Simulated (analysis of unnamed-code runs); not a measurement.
# Configuration-coordinate diagram: C_N in AlN

C on an N site (C_N) in AlN (P6₃mc), in a supercell of 192 atoms, LDA. The upper curve is the defect before it captures an electron that waits at the conduction-band edge, the lower one after the capture. Points are runs on the straight line between the two relaxed structures, lines harmonic fits. The two panels have one scale, with a break between them.

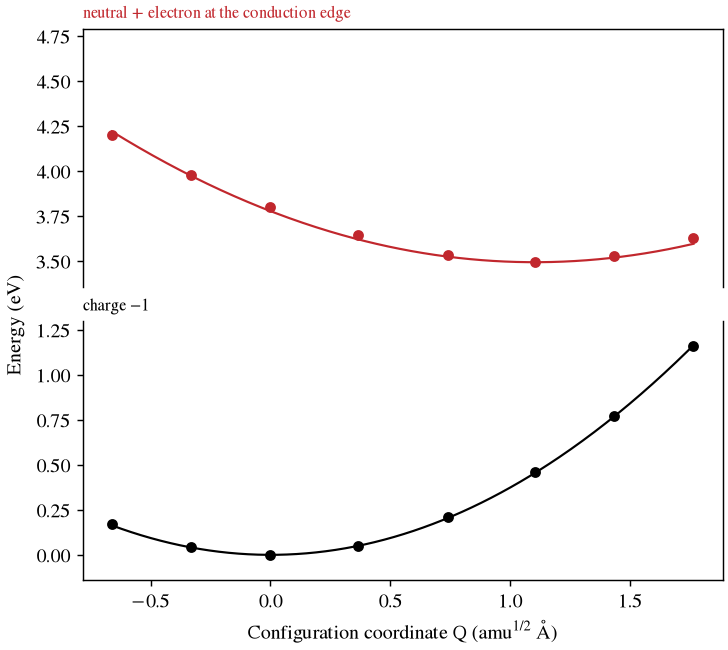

The two minima lie 1.10 amu¹ᐟ² Å apart, and the upper one is 3.49 eV higher. That 3.49 eV is the energy set free when the electron is captured; LDA makes gaps too small as a rule, so the true one is probably larger. The curves stay far apart near the minima, so no thermal barrier can be read off; the rate hangs on how far the vibrational states of the two overlap. The curvatures amount to vibrations of 56 meV below and 44 meV above; with the relaxation energies of 0.46 and 0.31 eV this gives Huang–Rhys factors of 8.2 and 7.0. The diagram follows a single effective mode.

Unless a measurement is named, the values are calculated.

Measured cost of this study's runs, whether or not they are used above, all on 4 threads of Arm Neoverse V2, shared host:

| run | level | formula | atoms | charge | k-mesh | cutoff | runs | wall time |
| --- | --- | --- | --- | --- | --- | --- | --- | --- |
| relaxation of atoms | LDA, spin-polarised | Al96CN95 | 192 | 0 | 1×1×1 | 420 eV | 1 | 8.3 min |
| relaxation of atoms | LDA | Al96CN95 | 192 | -1 | 1×1×1 | 420 eV | 1 | 2.1 min |
| write-host-input (post-processing) | LDA | AlN | 4 | 0 | – | – | 2 | 0.33 to 0.35 s each |
| relaxation of atoms | LDA | AlN | 48 | 0 | 2×2×1 | 420 eV | 1 | 6.5 s |
| SCF and fields at the nuclei | LDA, spin-polarised | Al96CN95 | 192 | 0 | 1×1×1 | 420 eV | 1 | 2.3 min |
| SCF | LDA | Al96CN95 | 192 | -1 | 1×1×1 | 420 eV | 1 | 54 s |
| SCF | LDA, spin-polarised | Al96CN95 | 192 | 0 | 1×1×1 | 420 eV | 1 | 2 min |
| SCF | LDA | AlN | 48 | 0 | 2×2×1 | 420 eV | 1 | 3.2 s |
| SCF and bands | LDA | AlN | 4 | 0 | 10×10×6 | 420 eV | 1 | 1.5 s |
| place-levels (post-processing) | LDA | Al96CN95 | 192 | 0 | – | – | 1 | 0.41 s |
| SCF, from a saved state | LDA, spin-polarised | Al96CN95 | 192 | 0 | 1×1×1 | 420 eV | 8 | 46 s to 1.9 min each |
| SCF, from a saved state | LDA | Al96CN95 | 192 | -1 | 1×1×1 | 420 eV | 8 | 35 to 43 s each |

Each time is that of one step. Some steps read the files of earlier runs, which need not all be listed here.
